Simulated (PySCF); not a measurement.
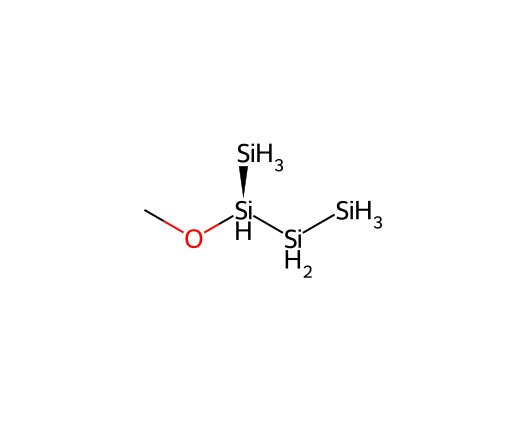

2D structure.

Give its SMILES.

Answer. CO[Si@@H]([SiH3])[SiH2][SiH3]

Give the formula, hydrogens included.

Answer. CH12OSi4.

An optimisation with GFN2-xTB gave a structure of which point group?

Answer. C1.

More results for the same structure follow; atom numbers are the same in all pictures, views and colours differ. The geometry was computed by an optimisation with GFN2-xTB. No frequency run is at hand to confirm it as a minimum.

## Quadrupole coupling

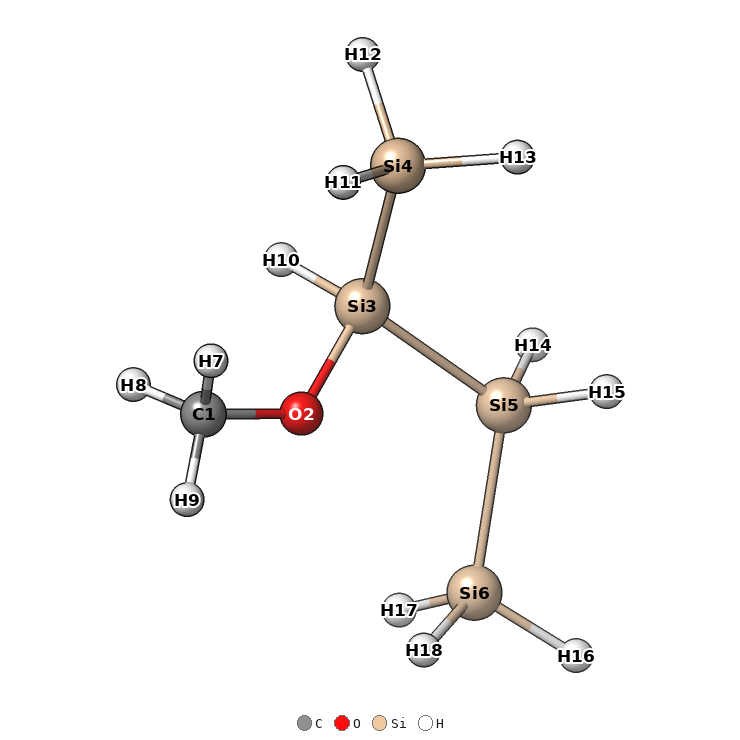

No frequency run is at hand to confirm it as a minimum. Electric field gradients from the ground-state density, PBE0/pcSseg-1 (PySCF 2.14.0), non-relativistic apart from any core potentials.

Give the largest field-gradient component, the quadrupole coupling constant and the asymmetry for 17O at O2 (Q = −25.6 mb), 2H at H7 (Q = 2.86 mb), 2H at H8 (Q = 2.86 mb).

| atom | V_zz (a.u.) | e²qQ/h (MHz) | η |
| --- | --- | --- | --- |
| O2 | 1.727 | −10.39 | 0.40 |
| H7 | 0.295 | 0.198 | 0.08 |
| H8 | 0.296 | 0.199 | 0.08 |

## NMR shielding

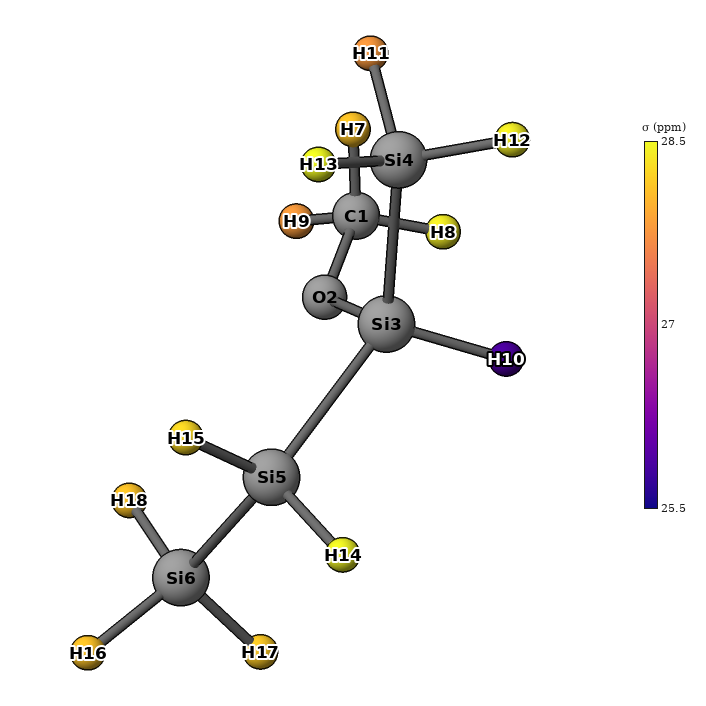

Atoms are coloured by their isotropic NMR shieldings (H only, the others grey). No frequency run is at hand to confirm it as a minimum. Method: GIAO PBE0/pcSseg-1 NMR shielding, non-relativistic, gas phase (PySCF 2.14.0).

Which H atom is the most shielded (lowest chemical shift)?

Answer. H13 (28.50 ppm).

Which H atom is the least shielded (highest chemical shift)?

Answer. H10 (25.90 ppm).

How wide is the range of H shifts?

Answer. 2.60 ppm.

List the isotropic NMR shieldings of the H atoms.

```
atom  σ (ppm)
  H7    28.12
  H8    28.43
  H9    27.80
 H10    25.90
 H11    27.78
 H12    28.42
 H13    28.50
 H14    28.47
 H15    28.27
 H16    28.12
 H17    28.16
 H18    28.12
```

## Bond orders

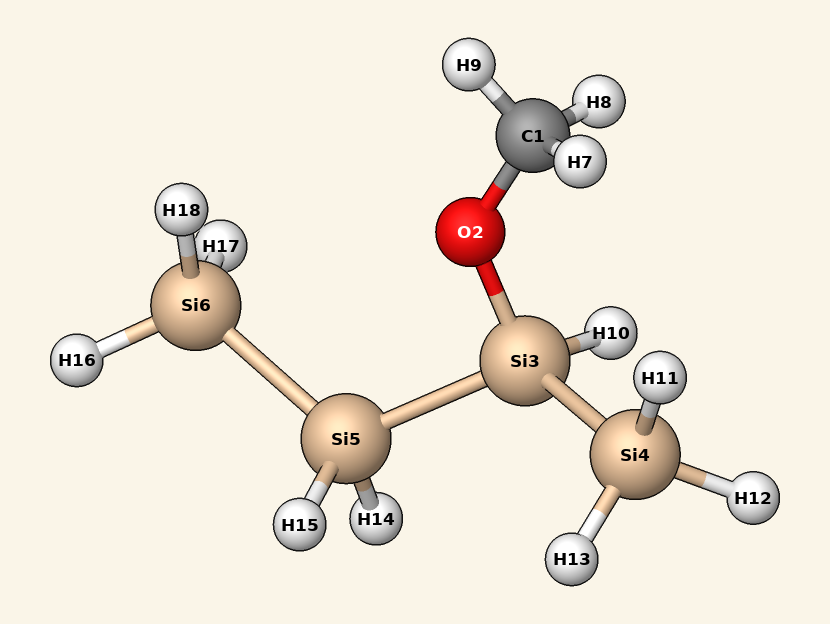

Every bond is drawn as one stick. No frequency run is at hand to confirm it as a minimum. Method: PBE0/pcSseg-1 (PySCF 2.14.0).

List the Mayer bond orders of C1–O2, O2–Si3, Si3–Si4, Si3–Si5, Si5–Si6 (bonds between heavy atoms, one of each equivalent set).

| bond | Mayer order | length (Å) |
| --- | --- | --- |
| C1–O2 | 0.91 | 1.389 |
| O2–Si3 | 0.92 | 1.641 |
| Si3–Si4 | 0.86 | 2.325 |
| Si3–Si5 | 0.88 | 2.309 |
| Si5–Si6 | 0.91 | 2.317 |

The geometry is semi-empirical. Around Si such bond lengths and angles can be off by a tenth of an ångström or more and by several degrees, and values that hang on the shape move with them.

Cost: of two timed runs behind this (inputs of 18 atoms), the shorter took 68 s of wall time and the longer 1.7 min, on one thread of Arm Neoverse N1. Among them: PBE0/pcSseg-1 NMR shielding, 68 s. The hosts were shared with other jobs, which can slow a run.
